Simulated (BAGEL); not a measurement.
# C2H4O2Si (SMILES C1=CO[SiH2]O1) at 3 levels

Wanted: a comparison of 3 runs (HF/STO-3G, HF/3-21G, HF/6-31G*) of C2H4O2Si. 

The calculation is run with BAGEL 1.2.2.

16 further runs of the same task are left out: 16 set aside as unsound or not needed.

### 1 The structure to begin with

C2H4O2Si has 9 atoms, charge 0, and is taken as a singlet. As SMILES, `C1=CO[SiH2]O1`. The C2–H7 distance was set to 2.358 Å, away from the relaxed value. At this shape a bond of the SMILES string is far longer than usual.

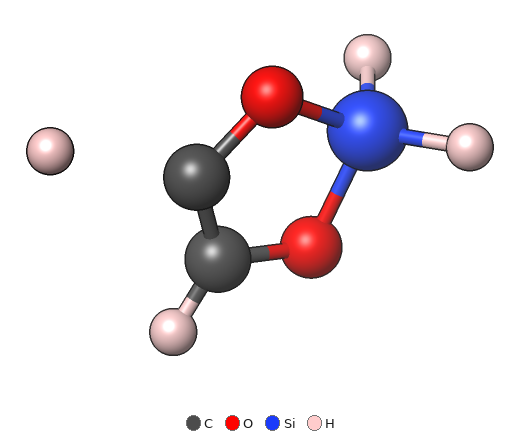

Viewed from a chosen angle; carbon dark grey, oxygen red, silicon blue, hydrogen pink.

### 2 The energy at HF/STO-3G (density fitting with qzvpp-jkfit) (run 1)

Input file job.json:

```json
{ "bagel" : [

{
  "title" : "molecule",
  "basis" : "sto-3g",
  "df_basis" : "qzvpp-jkfit",
  "angstrom" : true,
  "geometry" : [
    { "atom" : "C", "xyz" : [   -0.769864,    0.792725,   -0.988518 ] },
    { "atom" : "C", "xyz" : [   -0.040694,    0.125005,   -0.106468 ] },
    { "atom" : "O", "xyz" : [   -0.612514,   -1.047925,    0.305732 ] },
    { "atom" : "Si", "xyz" : [   -2.068244,   -1.244165,   -0.460868 ] },
    { "atom" : "O", "xyz" : [   -1.947984,    0.174155,   -1.309478 ] },
    { "atom" : "H", "xyz" : [   -0.568224,    1.727675,   -1.472678 ] },
    { "atom" : "H", "xyz" : [    2.055620,    0.669670,    0.826730 ] },
    { "atom" : "H", "xyz" : [   -2.029854,   -2.387785,   -1.357538 ] },
    { "atom" : "H", "xyz" : [   -3.165634,   -1.186045,    0.491032 ] }
  ]
},
{ "title" : "hf" },
{ "title" : "print", "file" : "orbitals.molden", "orbitals" : true }

]}
```

On the command line:

```bash
$ BAGEL_NUM_THREADS=1 BAGEL job.json > job.out
```

What it wrote:

```text
* using 1 threads per process

  ===============================================================
  ===============================================================

  *** Geometry ***

  { "atom" : "C", "xyz" : [     -1.454832,      1.498033,     -1.868028 ] },
  { "atom" : "C", "xyz" : [     -0.076901,      0.236225,     -0.201195 ] },
  { "atom" : "O", "xyz" : [     -1.157484,     -1.980291,      0.577750 ] },
  { "atom" : "Si", "xyz" : [     -3.908415,     -2.351131,     -0.870914 ] },
  { "atom" : "O", "xyz" : [     -3.681156,      0.329105,     -2.474555 ] },
  { "atom" : "H", "xyz" : [     -1.073788,      3.264833,     -2.782958 ] },
  { "atom" : "H", "xyz" : [      3.884559,      1.265493,      1.562293 ] },
  { "atom" : "H", "xyz" : [     -3.835868,     -4.512260,     -2.565375 ] },
  { "atom" : "H", "xyz" : [     -5.982181,     -2.241300,      0.927916 ] },

  Number of auxiliary basis functions:      504

  Since a DF basis is specified, we compute 2- and 3-index integrals:
    o Being stored without compression. Storage requirement is 0.004 GB

  Number of basis functions:       33
  Number of electrons      :       46

    * METHOD: MOLECULE                             0.20

  *** RHF ***

  === Nuclear Repulsion ===
   232.7235321609

      * DIIS with orbital gradients will be used.

  === RHF iteration (sto-3g) ===
      0       -510.01317731          0.01699008           0.02
      1       -510.09380621          0.00916778           0.02
      2       -510.11889505          0.00293059           0.02
      3       -510.12175741          0.00091623           0.02
      4       -510.12212761          0.00019473           0.02
      5       -510.12215168          0.00006026           0.02
      6       -510.12215389          0.00001939           0.02
      7       -510.12215413          0.00000517           0.02
      8       -510.12215414          0.00000219           0.02
      9       -510.12215415          0.00000123           0.02
     10       -510.12215415          0.00000043           0.02
     11       -510.12215415          0.00000019           0.02
     12       -510.12215415          0.00000006           0.02
     13       -510.12215415          0.00000003           0.02
     14       -510.12215415          0.00000002           0.02
     15       -510.12215415          0.00000001           0.02
    * SCF iteration converged.

    * Permanent dipole moment:
           (    0.392212,     0.404729,    -0.022571) a.u.

    * METHOD: HF                                   0.47

    * METHOD: PRINT                                0.00

  ===============================================================
```

Wall time 0.81 s (1 thread of Arm Neoverse V1, shared host).

### 3 The energy at HF/3-21G (density fitting with qzvpp-jkfit) (run 2)

Input file job.json:

```json
{ "bagel" : [

{
  "title" : "molecule",
  "basis" : "3-21g",
  "df_basis" : "qzvpp-jkfit",
  "angstrom" : "true",
  "geometry" : [
    { "atom" : "C", "xyz" : [      -0.769864,       0.792725,      -0.988518 ] },
    { "atom" : "C", "xyz" : [      -0.040694,       0.125005,      -0.106468 ] },
    { "atom" : "O", "xyz" : [      -0.612514,      -1.047925,       0.305732 ] },
    { "atom" : "Si", "xyz" : [      -2.068244,      -1.244165,      -0.460868 ] },
    { "atom" : "O", "xyz" : [      -1.947984,       0.174155,      -1.309478 ] },
    { "atom" : "H", "xyz" : [      -0.568224,       1.727675,      -1.472678 ] },
    { "atom" : "H", "xyz" : [       2.055620,       0.669670,       0.826730 ] },
    { "atom" : "H", "xyz" : [      -2.029854,      -2.387785,      -1.357538 ] },
    { "atom" : "H", "xyz" : [      -3.165634,      -1.186045,       0.491032 ] }
  ]
},

{
  "title" : "hf"
},

{
  "title" : "print",
  "file" : "orbitals.molden",
  "orbitals" : "true"
}

]}
```

On the command line:

```bash
$ BAGEL_NUM_THREADS=1 BAGEL job.json > job.out
```

What it wrote:

```text
* using 1 threads per process

  ===============================================================
  ===============================================================

  *** Geometry ***

  { "atom" : "C", "xyz" : [     -1.454832,      1.498033,     -1.868028 ] },
  { "atom" : "C", "xyz" : [     -0.076901,      0.236225,     -0.201195 ] },
  { "atom" : "O", "xyz" : [     -1.157484,     -1.980291,      0.577750 ] },
  { "atom" : "Si", "xyz" : [     -3.908415,     -2.351131,     -0.870914 ] },
  { "atom" : "O", "xyz" : [     -3.681156,      0.329105,     -2.474555 ] },
  { "atom" : "H", "xyz" : [     -1.073788,      3.264833,     -2.782958 ] },
  { "atom" : "H", "xyz" : [      3.884559,      1.265493,      1.562293 ] },
  { "atom" : "H", "xyz" : [     -3.835868,     -4.512260,     -2.565375 ] },
  { "atom" : "H", "xyz" : [     -5.982181,     -2.241300,      0.927916 ] },

  Number of auxiliary basis functions:      504

  Since a DF basis is specified, we compute 2- and 3-index integrals:
    o Being stored without compression. Storage requirement is 0.013 GB

  Number of basis functions:       57
  Number of electrons      :       46

    * METHOD: MOLECULE                             0.20

  *** RHF ***

  === Nuclear Repulsion ===
   232.7235321609

      * DIIS with orbital gradients will be used.

  === RHF iteration (3-21g) ===
      0       -513.55547517          0.02250056           0.04
      1       -513.67058080          0.01412878           0.04
      2       -513.71596135          0.00191498           0.04
      3       -513.71792985          0.00050704           0.04
      4       -513.71807040          0.00027420           0.04
      5       -513.71810814          0.00008828           0.04
      6       -513.71811274          0.00005159           0.04
      7       -513.71811423          0.00001137           0.04
      8       -513.71811434          0.00000588           0.04
      9       -513.71811436          0.00000199           0.04
     10       -513.71811436          0.00000088           0.04
     11       -513.71811436          0.00000036           0.04
     12       -513.71811436          0.00000012           0.04
     13       -513.71811436          0.00000006           0.04
     14       -513.71811436          0.00000002           0.04
     15       -513.71811436          0.00000001           0.04
    * SCF iteration converged.

    * Permanent dipole moment:
           (    0.263880,     0.105117,     0.093587) a.u.

    * METHOD: HF                                   0.81

    * METHOD: PRINT                                0.01

  ===============================================================
```

It took 1.1 s on 1 thread of Arm Neoverse V1, shared host; peak memory 0.092 GiB.

### 4 The energy at HF/6-31G(d) (density fitting with qzvpp-jkfit, spherical functions) (run 3)

Input file input.json:

```json
{ "bagel": [

{
  "title": "molecule",
  "basis": "6-31gs.json",
  "df_basis": "qzvpp-jkfit",
  "angstrom": true,
  "geometry": [
    { "atom": "C", "xyz": [   -0.769864,    0.792725,   -0.988518 ] },
    { "atom": "C", "xyz": [   -0.040694,    0.125005,   -0.106468 ] },
    { "atom": "O", "xyz": [   -0.612514,   -1.047925,    0.305732 ] },
    { "atom": "Si", "xyz": [   -2.068244,   -1.244165,   -0.460868 ] },
    { "atom": "O", "xyz": [   -1.947984,    0.174155,   -1.309478 ] },
    { "atom": "H", "xyz": [   -0.568224,    1.727675,   -1.472678 ] },
    { "atom": "H", "xyz": [    2.055620,    0.669670,    0.826730 ] },
    { "atom": "H", "xyz": [   -2.029854,   -2.387785,   -1.357538 ] },
    { "atom": "H", "xyz": [   -3.165634,   -1.186045,    0.491032 ] }
  ]
},
{
  "title": "hf"
},
{
  "title": "print",
  "file": "orbitals.molden",
  "orbitals": true
}

]}
```

The basis set 6-31G* is read from a file made from the Basis Set Exchange's data (not shown).

On the command line:

```bash
$ BAGEL_NUM_THREADS=1 BAGEL input.json > input.out
```

What it wrote:

```text
* using 1 threads per process

  ===============================================================
  ===============================================================

  *** Geometry ***

  { "atom" : "C", "xyz" : [     -1.454832,      1.498033,     -1.868028 ] },
  { "atom" : "C", "xyz" : [     -0.076901,      0.236225,     -0.201195 ] },
  { "atom" : "O", "xyz" : [     -1.157484,     -1.980291,      0.577750 ] },
  { "atom" : "Si", "xyz" : [     -3.908415,     -2.351131,     -0.870914 ] },
  { "atom" : "O", "xyz" : [     -3.681156,      0.329105,     -2.474555 ] },
  { "atom" : "H", "xyz" : [     -1.073788,      3.264833,     -2.782958 ] },
  { "atom" : "H", "xyz" : [      3.884559,      1.265493,      1.562293 ] },
  { "atom" : "H", "xyz" : [     -3.835868,     -4.512260,     -2.565375 ] },
  { "atom" : "H", "xyz" : [     -5.982181,     -2.241300,      0.927916 ] },

  Number of auxiliary basis functions:      504

  Since a DF basis is specified, we compute 2- and 3-index integrals:
    o Being stored without compression. Storage requirement is 0.027 GB

  Number of basis functions:       82
  Number of electrons      :       46

    * METHOD: MOLECULE                             0.27

  *** RHF ***

  === Nuclear Repulsion ===
   232.7235321609

      * DIIS with orbital gradients will be used.

  === RHF iteration (6-31gs.json) ===
      0       -516.21644776          0.02114394           0.07
      1       -516.39122346          0.01510019           0.06
      2       -516.49933784          0.00196284           0.06
      3       -516.50270227          0.00067320           0.06
      4       -516.50302565          0.00034490           0.06
      5       -516.50311591          0.00010600           0.06
      6       -516.50313127          0.00005584           0.07
      7       -516.50313520          0.00001699           0.06
      8       -516.50313554          0.00000579           0.06
      9       -516.50313557          0.00000201           0.06
     10       -516.50313558          0.00000108           0.07
     11       -516.50313558          0.00000035           0.07
     12       -516.50313558          0.00000016           0.06
     13       -516.50313558          0.00000007           0.06
     14       -516.50313558          0.00000002           0.06
     15       -516.50313558          0.00000001           0.06
    * SCF iteration converged.

    * Permanent dipole moment:
           (    0.390988,     0.121470,     0.160966) a.u.

    * METHOD: HF                                   1.20

    * METHOD: PRINT                                0.02

  ===============================================================
```

It took 1.6 s on 1 thread of Arm Neoverse V1, shared host; peak memory 0.12 GiB.

### 5 All runs side by side

```
run                                                              level  energy (Eh)  dipole moment (D)  HOMO energy (eV)  LUMO energy (eV)  wall time
  1                       HF/STO-3G (density fitting with qzvpp-jkfit)  -510.122154               1.43             -5.93              2.84     0.81 s
  2                        HF/3-21G (density fitting with qzvpp-jkfit)  -513.718114               0.76             -9.08             -0.09      1.1 s
  3  HF/6-31G* (density fitting with qzvpp-jkfit, spherical functions)  -516.503136               1.12             -9.15             -0.12      1.6 s
```

### 6 Results

```
            quantity          value
 run 3: total energy  -516.50314 Eh
run 3: dipole moment         1.12 D
  run 3: HOMO energy       -9.15 eV
  run 3: LUMO energy       -0.12 eV
run 3: HOMO–LUMO gap        9.03 eV
```

**Reading.** The dipole moment (its size) runs from 0.76 D (HF/3-21G) to 1.43 D (HF/STO-3G). The HOMO–LUMO gap runs from 8.78 eV (HF/STO-3G) to 9.03 eV (HF/6-31G*). In run 1 the basis is minimal, so the values are rough. In runs 1, 2, 3 a closed-shell determinant meets a far-stretched bond, which it describes badly. All runs together took 3.6 s, the longest 1.6 s.
